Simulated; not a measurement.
# Bi2Se3 quintuple layer monolayer in a perpendicular field

Aim: how the Bi2Se3 quintuple layer monolayer screens a field along its normal, and what the field does to its bands. A positive field points along +c.

Program: an electronic-structure code. Level of theory: plane-wave DFT, PBE-D3(BJ), built-in PAW (set soft_1); PAW set soft_1. Results are calculated unless marked as measured.

## Step 1: The structure

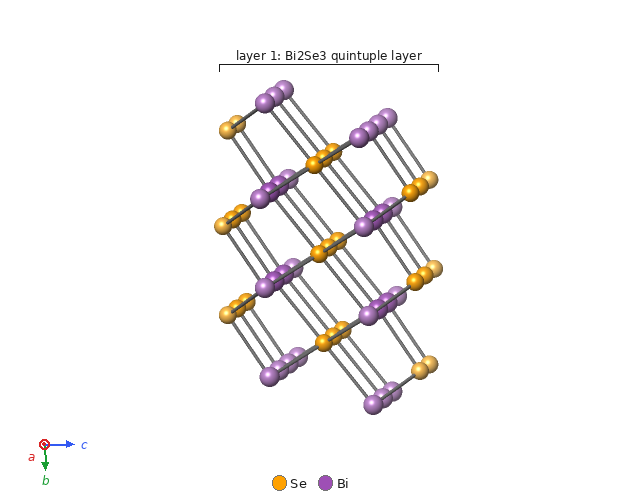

Start, viewed from the side, with the c axis across the page; selenium orange, bismuth purple. 2×2×1 cells are drawn. Some periodic images of atoms are drawn too.

The cell holds 5 atoms: 3 Se and 2 Bi. Its edges and angles: a = 4.190 Å, b = 4.190 Å, c = 45.400 Å, α = 90.0°, β = 90.0°, γ = 120.0°. Vacuum lies along c.

## Step 2: Relaxing the slab

The starting cell is a guess, so the in-plane lattice and the atoms are relaxed first, with the slab cut off from its images along the normal.

File input.yaml:

```yaml
crystal:
  lattice:
    - [4.19, 0.0, 0.0]
    - [-2.095, 3.6286464419, 0.0]
    - [0.0, 0.0, 45.4000000022]
  atoms:
    - { symbol: Se, position: [0.3333333333, 0.6666666667, 0.4207048458] }
    - { symbol: Bi, position: [0.6666666667, 0.3333333333, 0.4570484581] }
    - { symbol: Se, position: [0.0, 0.0, 0.5] }
    - { symbol: Bi, position: [0.3333333333, 0.6666666667, 0.5429515419] }
    - { symbol: Se, position: [0.6666666667, 0.3333333333, 0.5792951542] }
  periodic: [true, true, false]
kpoints:
  mp_grid: { grid: [12, 12, 1] }
hamiltonian:
  xc: pbe
  dispersion: d3bj
  pseudopotentials: { kind: paw, paw: { folder: soft_1 } }
scf:
  occupations: { method: fermi_dirac, width: 0.05 }
  convergence: { dr2_threshold: 1.0e-09 }
relax:
  f_tol: 0.004
  max_steps: 90
  cell: {}
output:
  write_potential: true
  write_density: true
  volumetric_format: npy
```

Started as:

```
> dft run input.yaml --threads 2 --pin off --max-ram 3072MiB --backend cpu --events-out ev --progress --plain --runs-dir out
```

Numbers of over 12 decimals in the logs are rounded to 6 here.

The program printed:

```text
Warning: relax.cell: scf.convergence.dr2_threshold = 1e-9 eV is looser than the 1.69010275792e-10 eV advised for a relaxation that steers and ends on the stress (1e-10 eV for each atom of the cell: 5, times the square of relax.cell.stress_2d_tol = 0.05 N/m over 17.2 Å (the atoms' height at the walk's start and 5 Å past either face), 2.907e-2 GPa, over a crystal's default 0.05). What an SCF threshold leaves in a stress goes as its square root, and in the free energy as the threshold itself, and one threshold admits the most on a small cell: [figures from the program's tests cut] Set scf.convergence.dr2_threshold to 1.69010275792e-10 eV or tighter. [rest of the remark cut]
Engine: dft, aarch64-unknown-linux-gnu
Pseudopotentials: kind: paw
Pseudopotential: Se, paw, valence charge 16, recommended cutoff 420 eV (normal), soft_1/Se.paw
Pseudopotential: Bi, paw, valence charge 15, recommended cutoff 420 eV (normal), soft_1/Bi.paw
Functional definition: PBE
  parameter kappa = 0.804
  parameter beta = 0.066725
  exchange = pbe_x(kappa = kappa, mu = beta*pi^2/3)
  correlation = pbe_c(beta = beta)
Crystal: 5 atoms, lattice volume = 690.263 Å³
Basis set: ecut = 420 eV, 13285 PW (Γ), exchange–correlation on 60×60×640 points (8 copies of the dense FFT grid, shifted against one another)
Bands: 47, of which v1, the nominal top of the filled ones, is band 39 counted from 1 (38 counted from 0)
Symmetry: 12 space group operations
Space group: P-3m1 (ITA 164), of the structure as read, at distance tolerance 8.8e-5 Å
k-points: 19 of 144
Non-local potential: Se, projectors of the file, l = 0: 2, l = 1: 2, l = 2: 3, l = 3: 1
Non-local potential: Bi, projectors of the file, l = 0: 2, l = 1: 2, l = 2: 2, l = 3: 1
PAW form: soft (Blöchl's): semilocal exchange-correlation on the pseudo side does not see the compensation charge
PAW one-centre angular grid: Se, 590 points (default); XC on 64 Gauss nodes
PAW one-centre angular grid: Bi, 590 points (default); XC on 64 Gauss nodes
Initial density: superposition of atomic densities (neutral atoms: chi_scale 0, normalization atom)
Initial wavefunctions: pseudopotential atomic-orbital guess
Functional: x = pbe(κ = 0.804, μ = 0.219515), c = pbe(β = 0.066725)
SCF iter   1: F=—  HF=-41210.117335 eV  |F-HF|=—  |Δ(HF+E_count)|=         —  Δρ=1.48e-2  dr2=4.61e0  ethr=3.10e-3  ⟨swp⟩=17.1  Hψ=5186  notcnv=0  defer=3
preconditioner: auto → Resta (q_TF=auto, 1.897 Å⁻¹)  ε∞=1.7  [insulator: Δε(μ)=1.517 eV  Ē_g=9.237 eV  σ=0.050 eV  W_gap=1.00  n_scr=92 (ndim 8)  ℏωp=7.5 eV  f_vac=0.762  D(μ)=0.00/eV (n_scr^D=0)  ε∞_Penn≈1.7  vacuum switching on, ρ_ref=6.2e-3 e/Å³]
SCF iter   2: F=—  HF=-41209.919261 eV  |F-HF|=—  |Δ(HF+E_count)|=   1.98e-1  Δρ=1.16e-2  dr2=7.86e0  ethr=3.10e-3  ⟨swp⟩=4.6  Hψ=1834  notcnv=0  defer=28
SCF iter   3: F=—  HF=-41209.293467 eV  |F-HF|=—  |Δ(HF+E_count)|=   6.26e-1  Δρ=5.97e-3  dr2=1.24e0  ethr=3.10e-3  ⟨swp⟩=4.2  Hψ=1579  notcnv=0  defer=27
SCF iter   4: F=—  HF=-41209.162926 eV  |F-HF|=—  |Δ(HF+E_count)|=   1.31e-1  Δρ=2.91e-3  dr2=1.22e-1  ethr=1.59e-3  ⟨swp⟩=2.7  Hψ=1254  notcnv=0  defer=31
SCF iter   5: F=—  HF=-41209.154756 eV  |F-HF|=—  |Δ(HF+E_count)|=   8.17e-3  Δρ=6.32e-4  dr2=5.32e-3  ethr=1.56e-4  ⟨swp⟩=3.1  Hψ=1355  notcnv=0  defer=31
SCF iter   6: F=—  HF=-41209.154439 eV  |F-HF|=—  |Δ(HF+E_count)|=   3.18e-4  Δρ=1.44e-4  dr2=2.09e-4  ethr=6.83e-6  ⟨swp⟩=2.8  Hψ=1397  notcnv=0  defer=31
SCF iter   7: F=—  HF=-41209.154523 eV  |F-HF|=—  |Δ(HF+E_count)|=   8.42e-5  Δρ=5.13e-5  dr2=1.30e-5  ethr=2.68e-7  ⟨swp⟩=3.1  Hψ=1754  notcnv=0  defer=31
SCF iter   8: F=—  HF=-41209.154529 eV  |F-HF|=—  |Δ(HF+E_count)|=   6.41e-6  Δρ=3.28e-5  dr2=2.00e-5  ethr=1.67e-8  ⟨swp⟩=3.0  Hψ=1886  notcnv=0  defer=31
SCF iter   9: F=—  HF=-41209.154531 eV  |F-HF|=—  |Δ(HF+E_count)|=   1.47e-6  Δρ=1.08e-5  dr2=7.00e-7  ethr=1.67e-8  ⟨swp⟩=2.1  Hψ=1620  notcnv=0  defer=31
SCF iter  10: F=—  HF=-41209.154338 eV  |F-HF|=—  |Δ(HF+E_count)|=   1.93e-4  Δρ=1.93e-6  dr2=6.35e-8  ethr=8.98e-10  ⟨swp⟩=3.0  Hψ=1883  notcnv=0  defer=31
SCF iter  11: F=—  HF=-41209.154338 eV  |F-HF|=—  |Δ(HF+E_count)|=   6.02e-9  Δρ=1.28e-6  dr2=1.44e-8  ethr=8.14e-11  ⟨swp⟩=4.0  Hψ=2160  notcnv=0  defer=31
SCF iter  12: F=-41209.154338 eV  HF=-41209.154338 eV  |F-HF|=1.02e-10  |Δ(HF+E_count)|=   1.04e-9  Δρ=2.46e-7  dr2=7.31e-10  ethr=1.28e-12  ⟨swp⟩=11.1  Hψ=7480  notcnv=0
SCF 1 converged in 12 iterations: F = -41209.154338 eV  dr2 = 7.31e-10
  greatest PAW one-centre occupation: 1.000 electrons in one spin orbital (limit 2), on the Se atom at site 4 (counted from 0), in its partial waves of l = 2
relax step   1: F+E_penalty+E_count = -41209.15433795 eV  Δ(F+E_penalty+E_count) = +0.000e0 eV  max|allowed force component| = 6.573e-1 eV/Å  Δτ_max = 0.0000 Å  P = -2.983 N/m  Ω = 690.263 Å³  fix = [c, alpha, beta]  reactions: c -0.000 N/m  (12 SCF iters, accepted)
Crystal: 5 atoms, lattice volume = 677.652 Å³
Basis set: ecut = 420 eV, 13069 PW (Γ), exchange–correlation on 60×60×640 points (8 copies of the dense FFT grid, shifted against one another)
Initial density: handed on by an earlier stage of this run
Initial wavefunctions: those handed on with the density
iter 1 solved again at ethr=1.09e-4 eV; its pass at ethr=3.10e-3 eV (dr2=8.51e-2 eV) is discarded
SCF iter   1: F=—  HF=-41209.212853 eV  |F-HF|=—  |Δ(HF+E_count)|=         —  Δρ=2.40e-3  dr2=8.67e-2  ethr=1.09e-4  ⟨swp⟩=3.6  Hψ=5166  notcnv=0
preconditioner: auto → Resta (q_TF=auto, 1.903 Å⁻¹)  ε∞=1.7  [insulator: Δε(μ)=0.762 eV  Ē_g=9.351 eV  σ=0.050 eV  W_gap=1.00  n_scr=92 (ndim 8)  ℏωp=7.5 eV  f_vac=0.773  D(μ)=0.00/eV (n_scr^D=0)  ε∞_Penn≈1.7  vacuum switching on, ρ_ref=6.3e-3 e/Å³]
SCF iter   2: F=—  HF=-41209.216622 eV  |F-HF|=—  |Δ(HF+E_count)|=   3.77e-3  Δρ=1.82e-3  dr2=1.43e-1  ethr=1.09e-4  ⟨swp⟩=4.8  Hψ=1749  notcnv=0
SCF iter   3: F=—  HF=-41209.200787 eV  |F-HF|=—  |Δ(HF+E_count)|=   1.58e-2  Δρ=1.05e-3  dr2=1.22e-2  ethr=1.09e-4  ⟨swp⟩=4.1  Hψ=1388  notcnv=0  defer=1
SCF iter   4: F=—  HF=-41209.199532 eV  |F-HF|=—  |Δ(HF+E_count)|=   1.25e-3  Δρ=3.29e-4  dr2=6.31e-4  ethr=1.56e-5  ⟨swp⟩=2.6  Hψ=1411  notcnv=0  defer=4
SCF iter   5: F=—  HF=-41209.199624 eV  |F-HF|=—  |Δ(HF+E_count)|=   9.20e-5  Δρ=1.06e-4  dr2=3.59e-5  ethr=8.09e-7  ⟨swp⟩=2.9  Hψ=1553  notcnv=0  defer=4
SCF iter   6: F=—  HF=-41209.199659 eV  |F-HF|=—  |Δ(HF+E_count)|=   3.42e-5  Δρ=2.16e-5  dr2=3.38e-6  ethr=4.60e-8  ⟨swp⟩=3.6  Hψ=1894  notcnv=0  defer=4
SCF iter   7: F=—  HF=-41209.199476 eV  |F-HF|=—  |Δ(HF+E_count)|=   1.82e-4  Δρ=4.70e-6  dr2=1.61e-7  ethr=4.33e-9  ⟨swp⟩=2.9  Hψ=1726  notcnv=0  defer=4
[...]
SCF iter   2: F=—  HF=-41209.255319 eV  |F-HF|=—  |Δ(HF+E_count)|=   2.04e-3  Δρ=1.08e-3  dr2=5.34e-2  ethr=3.26e-5  ⟨swp⟩=4.2  Hψ=1590  notcnv=0
SCF iter   3: F=—  HF=-41209.249612 eV  |F-HF|=—  |Δ(HF+E_count)|=   5.71e-3  Δρ=5.46e-4  dr2=2.15e-3  ethr=3.26e-5  ⟨swp⟩=2.9  Hψ=1283  notcnv=0
SCF iter   4: F=—  HF=-41209.249390 eV  |F-HF|=—  |Δ(HF+E_count)|=   2.22e-4  Δρ=1.34e-4  dr2=8.37e-5  ethr=2.75e-6  ⟨swp⟩=3.2  Hψ=1494  notcnv=0
SCF iter   5: F=—  HF=-41209.249410 eV  |F-HF|=—  |Δ(HF+E_count)|=   2.01e-5  Δρ=5.37e-5  dr2=1.11e-5  ethr=1.07e-7  ⟨swp⟩=3.6  Hψ=2030  notcnv=0
SCF iter   6: F=—  HF=-41209.249418 eV  |F-HF|=—  |Δ(HF+E_count)|=   7.58e-6  Δρ=1.12e-5  dr2=7.99e-7  ethr=1.42e-8  ⟨swp⟩=2.8  Hψ=1319  notcnv=0
SCF iter   7: F=—  HF=-41209.249227 eV  |F-HF|=—  |Δ(HF+E_count)|=   1.91e-4  Δρ=3.07e-6  dr2=7.43e-8  ethr=1.02e-9  ⟨swp⟩=3.1  Hψ=1671  notcnv=0
SCF iter   8: F=—  HF=-41209.249227 eV  |F-HF|=—  |Δ(HF+E_count)|=   4.54e-8  Δρ=1.24e-6  dr2=8.22e-9  ethr=9.53e-11  ⟨swp⟩=3.1  Hψ=1730  notcnv=0
SCF iter   9: F=-41209.249227 eV  HF=-41209.249227 eV  |F-HF|=5.97e-10  |Δ(HF+E_count)|=   2.84e-8  Δρ=2.57e-7  dr2=4.61e-10  ethr=1.28e-12  ⟨swp⟩=12.3  Hψ=6485  notcnv=0
SCF 3 converged in 9 iterations: F = -41209.249227 eV  dr2 = 4.61e-10
relax step   3: F+E_penalty+E_count = -41209.24922742 eV  Δ(F+E_penalty+E_count) = -4.975e-2 eV  max|allowed force component| = 8.951e-3 eV/Å  Δτ_max = 0.0974 Å  P = -0.456 N/m  Ω = 675.419 Å³  energy of the carried Pulay correction = +2.003e-4 eV  fix = [c, alpha, beta]  reactions: c -0.000 N/m  (9 SCF iters, accepted)
[...]
relax step   4: F+E_penalty+E_count = -41209.25105844 eV  Δ(F+E_penalty+E_count) = -1.831e-3 eV  max|allowed force component| = 6.886e-3 eV/Å  Δτ_max = 0.0113 Å  P = -0.154 N/m  Ω = 670.782 Å³  energy of the carried Pulay correction = +2.637e-4 eV  fix = [c, alpha, beta]  reactions: c -0.000 N/m  (7 SCF iters, accepted)
[...]
relax step   5: F+E_penalty+E_count = -41209.25127873 eV  Δ(F+E_penalty+E_count) = -2.203e-4 eV  max|allowed force component| = 1.117e-3 eV/Å  Δτ_max = 0.0033 Å  P = -0.009 N/m  Ω = 668.877 Å³  energy of the carried Pulay correction = +2.899e-4 eV  fix = [c, alpha, beta]  reactions: c -0.000 N/m  (7 SCF iters, accepted)
Initial wavefunctions: pseudopotential atomic-orbital guess (no wavefunctions were taken with the density)
iter 1 solved again at ethr=7.35e-7 eV; its pass at ethr=3.10e-3 eV (dr2=5.73e-4 eV) is discarded
SCF iter   1: F=—  HF=-41209.250915 eV  |F-HF|=—  |Δ(HF+E_count)|=         —  Δρ=9.81e-6  dr2=1.47e-7  ethr=7.35e-7  ⟨swp⟩=5.5  Hψ=8746  notcnv=0
eigensolver tolerance schedule: the retry pair's looser diagonalisation over-reported the residual by 3900.01 of it (diagonalisation noise at 12.35 of the residual, at the tolerance the schedule requests for it); recorded, not acted on — ethr = c·dr2/N_el stays at c = 1.0e-1
SCF iter   2: F=—  HF=-41209.250981 eV  |F-HF|=—  |Δ(HF+E_count)|=   6.61e-5  Δρ=5.08e-6  dr2=4.98e-8  ethr=1.88e-10  ⟨swp⟩=5.2  Hψ=2980  notcnv=0
SCF iter   3: F=—  HF=-41209.250981 eV  |F-HF|=—  |Δ(HF+E_count)|=   3.51e-8  Δρ=1.73e-6  dr2=3.24e-8  ethr=6.38e-11  ⟨swp⟩=2.9  Hψ=1751  notcnv=0
SCF iter   4: F=—  HF=-41209.250981 eV  |F-HF|=—  |Δ(HF+E_count)|=   1.82e-9  Δρ=9.09e-7  dr2=2.78e-8  ethr=4.16e-11  ⟨swp⟩=2.7  Hψ=1159  notcnv=0
SCF iter   5: F=—  HF=-41209.250981 eV  |F-HF|=—  |Δ(HF+E_count)|=   3.19e-9  Δρ=4.96e-7  dr2=1.14e-9  ethr=3.56e-11  ⟨swp⟩=2.1  Hψ=1138  notcnv=0
SCF iter   6: F=-41209.250981 eV  HF=-41209.250981 eV  |F-HF|=1.60e-10  |Δ(HF+E_count)|=  3.64e-11  Δρ=1.29e-7  dr2=5.74e-11  ethr=1.28e-12  ⟨swp⟩=16.2  Hψ=6920  notcnv=0
SCF 6 converged in 6 iterations: F = -41209.250981 eV  dr2 = 5.74e-11
relax step   6: F+E_penalty+E_count = -41209.25098141 eV  Δ(F+E_penalty+E_count) = +2.973e-4 eV  max|allowed force component| = 1.093e-3 eV/Å  Δτ_max = 0.0000 Å  P = -0.008 N/m  Ω = 668.877 Å³  fix = [c, alpha, beta]  reactions: c -0.000 N/m  stress off target by 8.49e-3 N/m on what of the cell is left free  SCF on the basis re-selected at this cell (its energy is not comparable with the rows above)  (6 SCF iters)
basis re-selected at this cell: Δ(F+E_penalty+E_count) = +2.973e-4 eV, ΔP = +0.000 N/m vs the last step (what re-selecting the basis moved, of the pressure what is left beyond the Pulay correction that the steps carried, after the strain that the cell walked since its last selection, with what the two solves' SCF thresholds leave and, on support functions, any second-order correction that the steps lacked; it is no m [...]
WARN: The output density's exchange-correlation potential varies sharply where the density is thin. Do not read a vacuum level from v_tot or v_xc, or from such a field of the output density. On a cell that repeats whose density bears no net charge and no dipole along the vacuum's axis use v_es (v_loc + v_h of the components); under efield.dipole_correction with no amplitude use v_es + v_field, which holds any externa [...]
SCF converged after 6 iterations
Free energy (F): -41209.250981 eV
Harris-Foulkes:  -41209.250981 eV  (|F-HF|=1.60e-10)
Internal energy: -41209.250976 eV  (E = F + TS)
E sigma→0 (E₀):  -41209.250979 eV
Entropy (-TS):   -0.000006 eV (-0.001 meV/atom)
Fermi energy:    -5.391606 eV
--- Per-component energies (eV) ---
  E_band       = -2462.422207
  E_kinetic    = 834.812173
  E_local      = -323103.978225  (includes V_loc(G=0)·N_el)
  E_nonlocal   = -245.039247
  E_hartree    = 160866.958265
  E_xc         = -560.137076
  E_vxc        = -534.718014  (∫ρ·V_xc dr)
  E_paw        = -27712.533882  (= ΣΔE_a)
  E_vpaw       = -1147.414139  (= ΣTr[D̂ρ^β])
  E_aug_tail   = -0.000733  (compensation charges beyond the density's cutoff)
  E_ewald      = 148712.261596
  E_disp       = -1.593846  (pairwise vdW)
  E_smearing   = -0.000006  (= −TS)
  E_closure    = 0.000000  (closes the sum)
  Σ components = -41209.250981   (vs F -41209.250981, Δ=0.00e0)
--- Forces (eV/Å), atoms counted from 1 ---
  atom   1  Se     0.00000000     0.00000000     0.00016851
  atom   2  Bi     0.00000000    -0.00000000    -0.00109263
  atom   3  Se     0.00000000    -0.00000000     0.00000000
  atom   4  Bi     0.00000000     0.00000000     0.00109263
  atom   5  Se     0.00000000    -0.00000000    -0.00016851
  max |Σ_I F_I| component: 2.08e-17 eV/Å
--- 2D stress c σ (N/m, compression-positive) ---
       -0.008492       0.000000       0.000000
        0.000000      -0.008492      -0.000000
        0.000000      -0.000000      -0.000000
  P = ½ c Tr σ = -0.0085 N/m
--- Band table (eV; the first three rows and the last of 19) ---
  k-point 0: bands = [... 35 lower, -6.6857, -6.5798, -6.5798, -6.3046, -4.9985, -3.7491, -3.7491, -3.2426, ... 4 higher]
  k-point 1: bands = [... 35 lower, -7.0252, -6.5444, -6.3485, -6.0006, -4.5636, -3.9948, -3.6366, -3.0263, ... 4 higher]
  k-point 2: bands = [... 35 lower, -7.2414, -6.5336, -6.2775, -6.0119, -4.2717, -3.4771, -3.3962, -3.0639, ... 4 higher]
  k-point 18: bands = [... 35 lower, -8.2294, -7.2683, -6.3484, -6.3484, -3.6353, -2.8340, -2.8340, -1.5754, ... 4 higher]
  the weakly bound empty levels are not read free of the cell's end (no_gap_told)
--- Relaxed structure (5 steps of the walk, 5 accepted, 1 SCFs on fresh bases) ---
  F+E_penalty+E_count = -41209.25098141 eV   max|allowed force component| = 1.093e-3 eV/Å   (the final SCF, on the basis selected at the relaxed cell)
  cell:  # Å, volume = 668.8775 Å³
    - [4.124583, 0.0, 0]
    - [-2.062291, 3.571994, 0]
    - [0, 0, 45.4000000022]
  atoms:
    - { symbol: Se, position: [0.333333, 0.666667, 0.422534] }
    - { symbol: Bi, position: [0.666667, 0.333333, 0.457321] }
    - { symbol: Se, position: [0, 0, 0.5] }
    - { symbol: Bi, position: [0.333333, 0.666667, 0.542679] }
    - { symbol: Se, position: [0.666667, 0.333333, 0.577466] }
```

Wall time 89 s (2 threads of Arm Neoverse V2, shared host); peak memory 1.1 GiB; 2.9 min of CPU time.

The steps of the relaxation:

```tsv
step	energy less that of the first step (eV)	largest force component (eV/Å)	volume (Å³)
1	0.0000	0.6573	690.26
2	-0.0451	0.5688	677.65
3	-0.0949	0.0090	675.42
4	-0.0967	0.0069	670.78
5	-0.0969	0.0011	668.88
6*	-0.0966	0.0011	668.88
```

Relaxation steps marked * repeat the geometry before them on a plane-wave basis chosen anew for their cell, so energy and pressure can jump there.

Forces are held to the 12 operations that the run works with; a distortion that breaks them can't arise in this run.

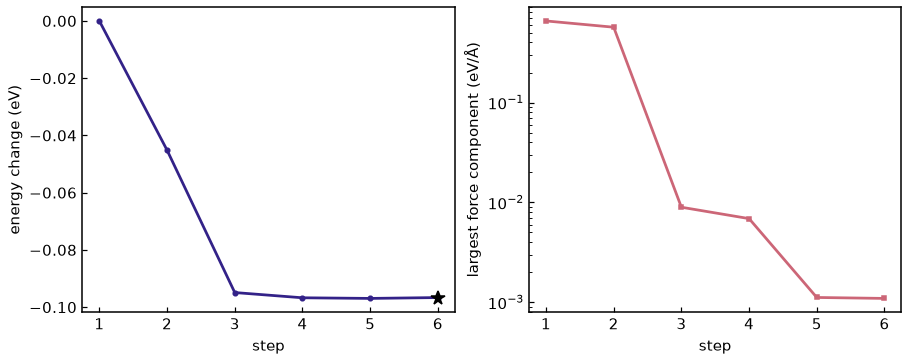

Energy and largest force along the relaxation. Stars mark steps on a basis chosen anew.

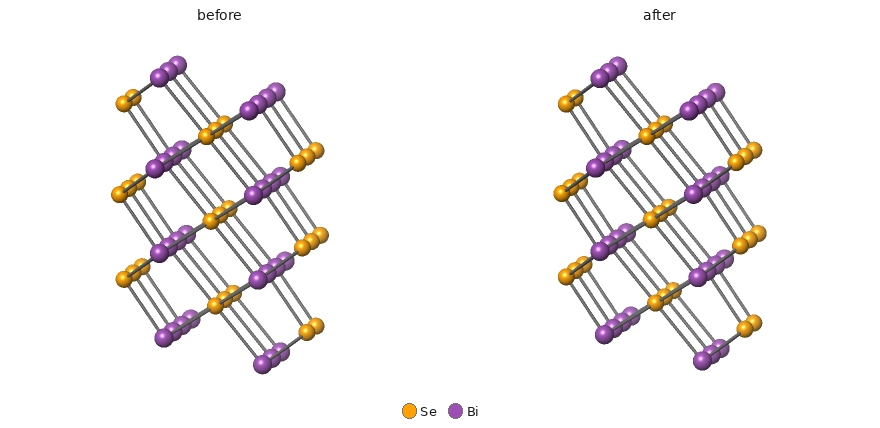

The structure before and after the relaxation, drawn at the same scale.

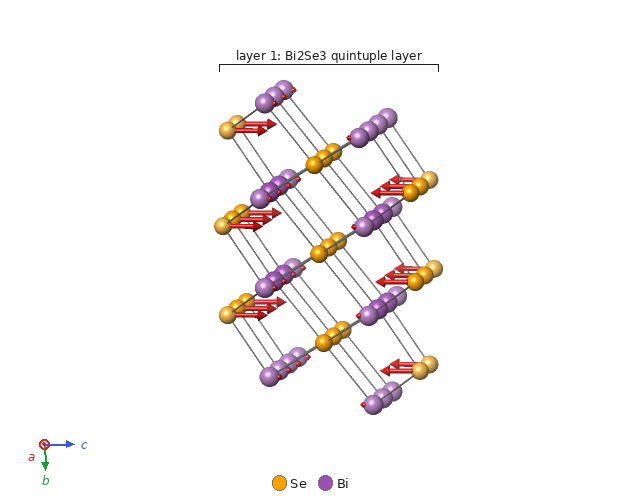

Displacements in the relaxation, exaggerated, measured against the changing cell; the longest in the cell stands for 0.08 Å. 2×2×1 cells are drawn. Some periodic images of atoms are drawn too.

```tsv
cell as run	before	after	change
a (Å)	4.190	4.125	-1.6 %
b (Å)	4.190	4.125	-1.6 %
```

The atoms that moved most (Å, along periodic axes as changes of fractional coordinates times the final cell, across vacuum about the mean position):

```tsv
atom	dx	dy	dz	length
Se1	0.000	0.000	0.083	0.083
Se5	0.000	0.000	-0.083	0.083
Bi4	0.000	0.000	-0.012	0.012
Bi2	0.000	0.000	0.012	0.012
```

Final coordinates:

```cif
data_structure
_symmetry_space_group_name_H-M 'P 1'
_symmetry_Int_Tables_number 1
_cell_length_a 4.1246
_cell_length_b 4.1246
_cell_length_c 45.4000
_cell_angle_alpha 90.000
_cell_angle_beta 90.000
_cell_angle_gamma 120.000
_cell_volume 668.88
loop_
_atom_site_label
_atom_site_type_symbol
_atom_site_fract_x
_atom_site_fract_y
_atom_site_fract_z
_atom_site_occupancy
Se1 Se 0.33333 0.66667 0.42253 1
Bi2 Bi 0.66667 0.33333 0.45732 1
Se3 Se 0.00000 0.00000 0.50000 1
Bi4 Bi 0.33333 0.66667 0.54268 1
Se5 Se 0.66667 0.33333 0.57747 1
```

The lattice constant a goes from 4.190 to 4.125 Å.

(Continued in part 2 of 2.)

[Logs are printed without paths, hosts, clocks, repeated set-up lines and the standing remarks that a program may print on its own settings, such as how far it seeks lower states.]

[Hosts, paths, dates, database ids (printed as entryN), source tags and the programs' standing remarks are cut or masked in the printed files.]

[Maps of the electrostatic potential energy from the program leave out the sawtooth potential of an applied field or a dipole correction, so their vacuum need not be flat; planar profiles and work functions include it.]
